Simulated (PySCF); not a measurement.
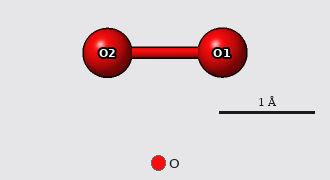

The input geometry (ball-and-stick view, seen on its broad side; atoms are numbered from 1 in the order of the input).

# Geometry relaxation of O$_{2}$

O$_{2}$, multiplicity 3, computed with wB97X/def2-TZVP, UKS (PySCF 2.14.0).

The geometry comes from this level: GFN2-xTB symmetrised. Figures and captions count atoms from 1; the log counts them from 0 in places.

**Input (run.py)**
```python
from pyscf import gto, dft, symm
from pyscf.hessian import thermo
from pyscf.geomopt.geometric_solver import kernel as optimise

mol = gto.M(
    atom='''
O      0.000000     0.000000    -0.605041
O      0.000000     0.000000     0.605041
''',
    spin=2,
    verbose=3,
    max_memory=1860,
    basis='def2-tzvp',
)

ks = dft.UKS(mol, xc='wb97x')
ks.conv_tol = 1e-10
ks.grids.level = 4
converged, mol_eq = optimise(ks, maxsteps=80)
print('converged:', converged)
print(mol_eq.tostring())

ks.reset(mol_eq)
mol = mol_eq
ks.kernel()
etot = ks.e_tot
print('Final energy', etot)
hess = ks.Hessian().kernel()
modes = thermo.harmonic_analysis(mol, hess)
thermo.dump_normal_mode(mol, modes)
symm.geom.TOLERANCE = 1e-3  # for the symmetry number
th = thermo.thermo(ks, modes['freq_au'], 298.15, 101325)
thermo.dump_thermo(mol, th)
```

Command:
```bash
OMP_NUM_THREADS=1 python run.py
```

**Log**
```
#|     Arguments passed to driver run_optimizer():      |#
customengine              <pyscf.geomopt.geometric_solver.PySCFEngine object>
maxiter                   80
----------------------------------------------------------
Custom engine selected.
Bonds will be generated from interatomic distances less than 1.20 times sum of covalent radii
6 internal coordinates being used (instead of 6 Cartesians)
Internal coordinate system (atoms numbered from 1):
Distance 1-2
Translation-X 1-2
Translation-Y 1-2
Translation-Z 1-2
Rotation-A 1-2
Rotation-B 1-2
Rotation-C 1-2
<class 'geometric.internal.Distance'> : 1
<class 'geometric.internal.TranslationX'> : 1
<class 'geometric.internal.TranslationY'> : 1
<class 'geometric.internal.TranslationZ'> : 1
<class 'geometric.internal.RotationA'> : 1
<class 'geometric.internal.RotationB'> : 1
<class 'geometric.internal.RotationC'> : 1
> ===== Optimization Info: ====
> Job type: Energy minimization
> Maximum number of optimization cycles: 80
> Initial / maximum trust radius (Angstrom): 0.100 / 0.300
> Convergence Criteria:
> Will converge when all 5 criteria are reached:
>  |Delta-E| < 1.00e-06
>  RMS-Grad  < 3.00e-04
>  Max-Grad  < 4.50e-04
>  RMS-Disp  < 1.20e-03
>  Max-Disp  < 1.80e-03
> === End Optimization Info ===

Geometry optimization cycle 1
Cartesian coordinates (Angstrom)
 Atom        New coordinates             dX        dY        dZ
   O   0.000000   0.000000  -0.605041    0.000000  0.000000  0.000000
   O   0.000000   0.000000   0.605041    0.000000  0.000000  0.000000

WARN: Mole.unit (angstrom) is changed to Bohr

WARN: HOMO -0.244784841554338 >= LUMO -0.24478484155436

converged SCF energy = -150.352179161727  <S^2> = 2.0094971  2S+1 = 3.0063247
--------------- UKS_Scanner gradients ---------------
         x                y                z
0 O    -0.0000000000     0.0000000000    -0.0278100130
1 O     0.0000000000     0.0000000000     0.0278100130
----------------------------------------------
cycle 1: E = -150.352179162  dE = -150.352  norm(grad) = 0.0393293
Step    0 : Gradient = 2.781e-02/2.781e-02 (rms/max) Energy = -150.3521791617
Hessian Eigenvalues: 5.00000e-02 5.00000e-02 5.00000e-02 ... 5.00000e-02 5.00000e-02 9.99161e-01

Geometry optimization cycle 2
Cartesian coordinates (Angstrom)
 Atom        New coordinates             dX        dY        dZ
   O   0.000000  -0.000000  -0.597677    0.000000 -0.000000  0.007364
   O  -0.000000  -0.000000   0.597677   -0.000000 -0.000000 -0.007364
converged SCF energy = -150.352628040146  <S^2> = 2.0092698  2S+1 = 3.0061735
--------------- UKS_Scanner gradients ---------------
         x                y                z
0 O    -0.0000000000    -0.0000000000    -0.0040419988
1 O    -0.0000000000     0.0000000000     0.0040419988
----------------------------------------------
cycle 2: E = -150.35262804  dE = -0.000448878  norm(grad) = 0.00571625
Step    1 : Displace = 7.364e-03/7.364e-03 (rms/max) Trust = 1.000e-01 (=) Grad = 4.042e-03/4.042e-03 (rms/max) E (change) = -150.3526280401 (-4.489e-04) Quality = 1.160
Hessian Eigenvalues: 5.00000e-02 5.00000e-02 5.00000e-02 ... 5.00000e-02 5.00000e-02 8.53939e-01

Geometry optimization cycle 3
Cartesian coordinates (Angstrom)
 Atom        New coordinates             dX        dY        dZ
   O   0.000000  -0.000000  -0.596424    0.000000  0.000000  0.001252
   O  -0.000000  -0.000000   0.596424    0.000000 -0.000000 -0.001252
converged SCF energy = -150.352637054235  <S^2> = 2.0092309  2S+1 = 3.0061476
--------------- UKS_Scanner gradients ---------------
         x                y                z
0 O     0.0000000000    -0.0000000000     0.0002432107
1 O     0.0000000000     0.0000000000    -0.0002432107
----------------------------------------------
cycle 3: E = -150.352637054  dE = -9.01409e-06  norm(grad) = 0.000343952
Step    2 : Displace = 1.252e-03/1.252e-03 (rms/max) Trust = 1.414e-01 (+) Grad = 2.432e-04/2.432e-04 (rms/max) E (change) = -150.3526370542 (-9.014e-06) Quality = 0.942
Hessian Eigenvalues: 5.00000e-02 5.00000e-02 5.00000e-02 ... 5.00000e-02 5.00000e-02 9.05322e-01

Geometry optimization cycle 4
Cartesian coordinates (Angstrom)
 Atom        New coordinates             dX        dY        dZ
   O   0.000000   0.000000  -0.596495   -0.000000  0.000000 -0.000071
   O  -0.000000  -0.000000   0.596495   -0.000000 -0.000000  0.000071
converged SCF energy = -150.352637086999  <S^2> = 2.009233  2S+1 = 3.0061491
--------------- UKS_Scanner gradients ---------------
         x                y                z
0 O     0.0000000000     0.0000000000    -0.0000020206
1 O     0.0000000000     0.0000000000     0.0000020206
----------------------------------------------
cycle 4: E = -150.352637087  dE = -3.27636e-08  norm(grad) = 2.85757e-06
```

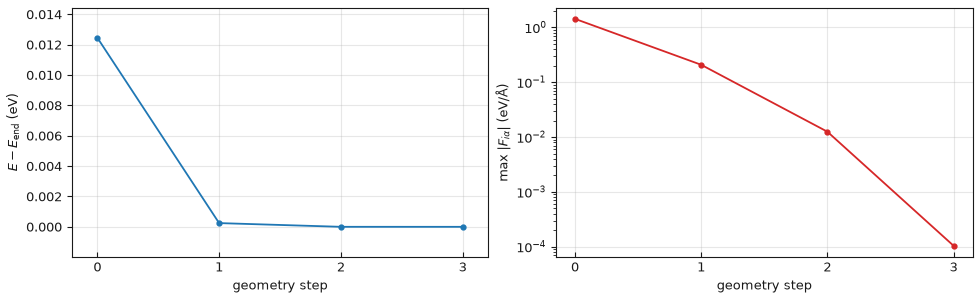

Progress of the relaxation, step by step (steps are counted from 0). The largest moves after the best rigid fit, 0.009 Å, are those of O1 and O2. Among the contacts that change: O1–O2 1.210 → 1.193 Å. The energy falls by 0.012 eV in 3 geometry steps. Largest force component: 1.4 eV/Å at the start, 0.0001 eV/Å at the end. (Atoms are counted from 1 in the order of the input.)

```
Step    3 : Displace = 7.108e-05/7.108e-05 (rms/max) Trust = 2.000e-01 (+) Grad = 2.021e-06/2.021e-06 (rms/max) E (change) = -150.3526370870 (-3.276e-08) Quality = 1.003
Hessian Eigenvalues: 5.00000e-02 5.00000e-02 5.00000e-02 ... 5.00000e-02 5.00000e-02 9.05322e-01
Converged! =D

converged: True
O           0.00000000        0.00000000       -0.59649530
O          -0.00000000       -0.00000000        0.59649530

WARN: HOMO -0.239742393633012 >= LUMO -0.239742393633085

converged SCF energy = -150.352637086999  <S^2> = 2.009233  2S+1 = 3.0061491
Final energy -150.35263708699924
Mode                                 0
Irrep
Freq [cm^-1]                     1735.8356
Reduced mass [au]                  15.9990
Force const [Dyne/A]               28.4027
Char temp [K]                    2497.4810
Normal mode                   x     y     z
       0   O                 0.00  0.00 -0.18
       1   O                -0.00 -0.00  0.18
temperature 298.1500 [K]
pressure 101325.00 [Pa]
Rotational constants [GHz] inf 44.38951 44.38951
Symmetry number 2
Zero-point energy (ZPE) 0.00395 [Eh]   10382.603 [J/mol]
                           tot       elec      trans        rot        vib
Entropy [J/mol/K]       204.757      9.134    151.969     43.636      0.018
Cv [J/mol/K]             20.921      0.000     12.472      8.314      0.134
Cp [J/mol/K]             29.235      0.000     20.786      8.314      0.134
Internal energy [J/mol]                      3718.434   2478.956  10387.384
Internal energy [Eh]   -150.34632  -150.35264
Enthalpy [J/mol]                             6197.391   2478.956  10387.384
Enthalpy [Eh]          -150.34538
Gibbs free energy [J/mol]                  -39112.055 -10530.998  10382.032
Gibbs free energy [Eh] -150.36863
```

**Trajectory as extended XYZ (Å, eV, eV/Å), 4 frames, from step=0 to step=3**
```
2
Properties=species:S:1:pos:R:3:forces:R:3 step=0 energy=-4091.29122
O     0.0000    0.0000   -0.6050    0.0000   0.0000   1.4300
O     0.0000    0.0000    0.6050    0.0000   0.0000  -1.4300
2
Properties=species:S:1:pos:R:3:forces:R:3 step=1 energy=-4091.30343
O     0.0000    0.0000   -0.5977    0.0000   0.0000   0.2078
O     0.0000    0.0000    0.5977    0.0000   0.0000  -0.2078
2
Properties=species:S:1:pos:R:3:forces:R:3 step=2 energy=-4091.30368
O     0.0000    0.0000   -0.5964    0.0000   0.0000  -0.0125
O     0.0000    0.0000    0.5964    0.0000   0.0000   0.0125
2
Properties=species:S:1:pos:R:3:forces:R:3 step=3 energy=-4091.30368
O     0.0000    0.0000   -0.5965    0.0000   0.0000   0.0001
O     0.0000    0.0000    0.5965    0.0000   0.0000  -0.0001
```

**Key numbers**

- outcome: converged
- total energy: −150.352637 hartree
- basis functions: 62
- ⟨S²⟩: 2.009
- zero-point energy: 0.003955 hartree
- dipole moment: 0.00 D
- wavenumbers, lowest and highest: 1736 cm⁻¹
- hardware: 1 thread of Arm Neoverse V1, 24 GiB of memory available, shared host
- wall time: 63 s
- peak memory: 0.91 GiB
